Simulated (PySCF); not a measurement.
## Atomic calculation for Cl

Cl, configuration 1s2 2s2 2p6 3s2 3p4 4s1, multiplicity 2. Computed at this level: unrestricted HSE06, aug-cc-pV(5+d)Z, non-relativistic, point nucleus (PySCF).

### The input
```python
from pyscf import gto, scf, dft, mp, cc
import basis_set_exchange as bse
mol = gto.M(atom="Cl 0 0 0", charge=0, spin=1, symmetry="D2h",
            basis=gto.basis.parse(bse.get_basis("aug-cc-pV(5+d)Z", elements=["Cl"], fmt="nwchem")))
mf = dft.UKS(mol, xc="HSE06")
mf.irrep_nelec = {'Ag': (3, 4), 'B1u': (2, 1), 'B2u': (2, 2), 'B3u': (2, 1)}
mf.kernel()
```

The script is an equivalent of what the driver set up; the driver started from orbitals of its own, so the log can be shorter than this script's would be, and it computed the properties (radii, ⟨L²⟩, response) afterwards. It held the occupations shell by shell, which the script's counts by irreducible representation don't always enforce.

### Output (extracts)
```
damping factor = 0
level_shift factor = 0
DIIS = <class 'pyscf.scf.diis.CDIIS'>
diis_start_cycle = 1
diis_space = 10
diis_damp = 0
SCF conv_tol = 1e-09
SCF conv_tol_grad = None
number electrons alpha = 9  beta = 8
XC functionals = HSE06
    J. Heyd, G. E. Scuseria, and M. Ernzerhof.,  J. Chem. Phys. 118, 8207 (2003)
    J. Heyd, G. E. Scuseria, and M. Ernzerhof.,  J. Chem. Phys. 124, 219906 (2006)
    A. V. Krukau, O. A. Vydrov, A. F. Izmaylov, and G. E. Scuseria.,  J. Chem. Phys. 125, 224106 (2006)
cycle= 1 E= -459.687911745384  delta_E= -0.00893  |g|= 0.0185  |ddm|= 3.05
cycle= 2 E= -459.688092762257  delta_E= -0.000181  |g|= 0.004  |ddm|= 0.165
cycle= 3 E= -459.688104085802  delta_E= -1.13e-05  |g|= 0.00177  |ddm|= 0.0302
cycle= 4 E= -459.688107632221  delta_E= -3.55e-06  |g|= 0.0005  |ddm|= 0.00934
cycle= 5 E= -459.68810793085  delta_E= -2.99e-07  |g|= 7.65e-05  |ddm|= 0.0049
cycle= 6 E= -459.688107967886  delta_E= -3.7e-08  |g|= 1.46e-05  |ddm|= 0.00152
cycle= 7 E= -459.688107969269  delta_E= -1.38e-09  |g|= 1.49e-06  |ddm|= 0.000353
cycle= 8 E= -459.688107969277  delta_E= -8.75e-12  |g|= 1.51e-07  |ddm|= 4.45e-05
converged SCF energy = -459.688107969277  <S^2> = 1.7549097  2S+1 = 2.8318967
```

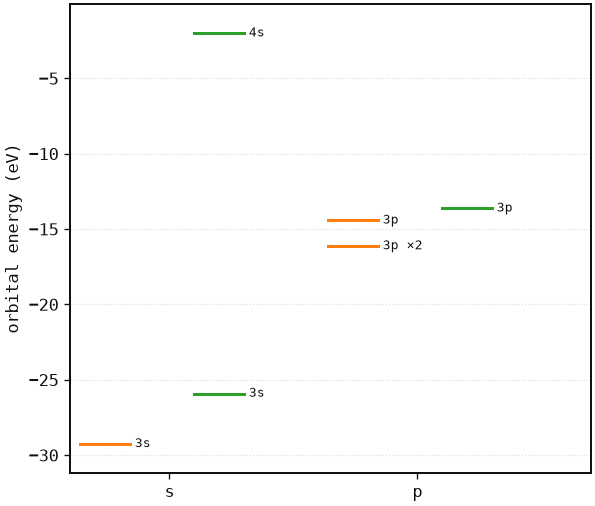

*Orbital energies of the mean field, from the top down to −29.3 eV, by angular momentum, α spin at the left of each column and β at the right; ×n counts the orbitals under one label. Empty levels that the record names by l alone aren't drawn.*

The highest filled orbital is 4s β at −2.01 eV, the lowest empty one p β at −10.8 eV.

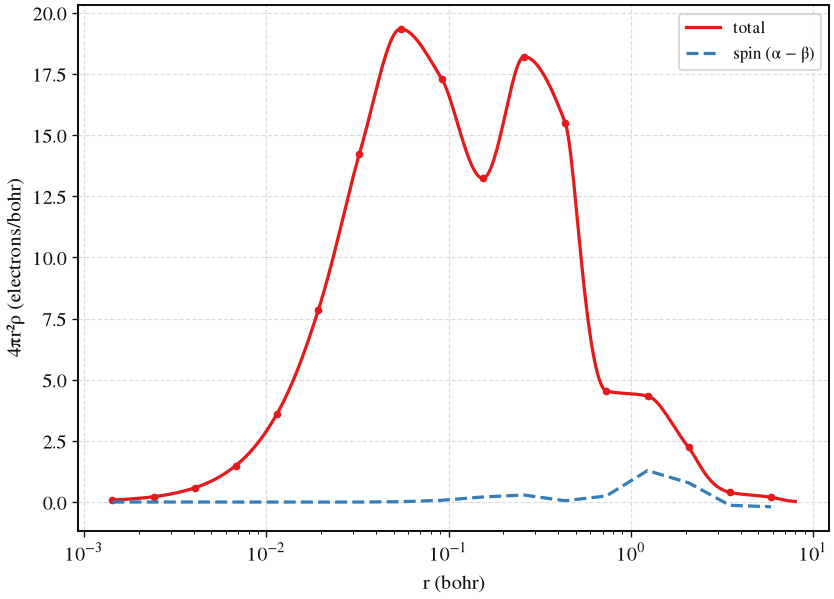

*Spherically averaged radial density 4πr²ρ of the mean field and its spin part; markers are the stored points, which are sparse, and the line is a monotone interpolation between them.*

The largest stored value is 19.3 electrons/bohr at r = 0.055 bohr. Root-mean-square radii of the shells: 1s 0.106, 2p 0.454, 2s 0.485, 3s 1.61, 3p 1.87, 4s 5.01 bohr.

### Summary

- outcome: converged
- total energy: −459.688108 hartree
- kinetic energy: 459.283211 hartree
- ⟨S²⟩: 1.755
- ⟨L²⟩: 2.03
- SCF iterations: 8
- hardware: 1 CPU thread, shared host
- CPU time: 13 s (integrals apart)

### Remarks

The driver held the occupations shell by shell, and empty p levels lie below the filled 4s. This is not the ground configuration of the species. ⟨S²⟩ is 1.75 where a pure state of this multiplicity has 0.75, so the determinant is spin-contaminated.
